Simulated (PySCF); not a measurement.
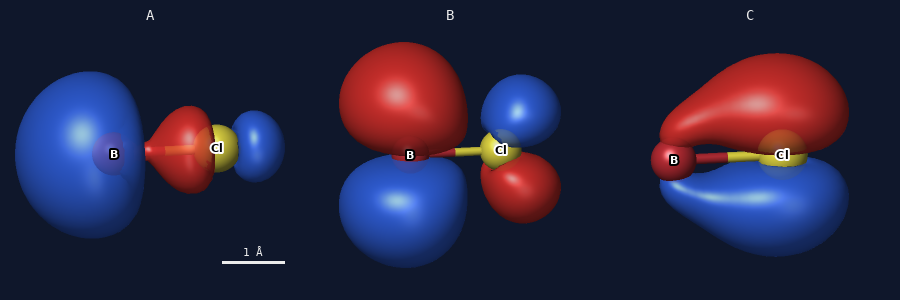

*BCl. Three frontier orbitals, each drawn at the value that holds 80 % of its norm (blue and red are the two phases), in no order; of a degenerate pair one member is drawn.*

Theory: PBE0/def2-TZVP, non-relativistic Hamiltonian with scalar-relativistic core potentials where named, at a bond length of 1.720 Å (PySCF).

Name the orbitals and rank them from lowest to highest energy.

Answer. Orbital C: π, occupied, −11.05 eV; mainly on Cl (90 %).
Orbital A: σ, occupied, −7.47 eV; mainly on B (90 %).
Orbital B: π, empty, −1.90 eV; mainly on B (90 %).
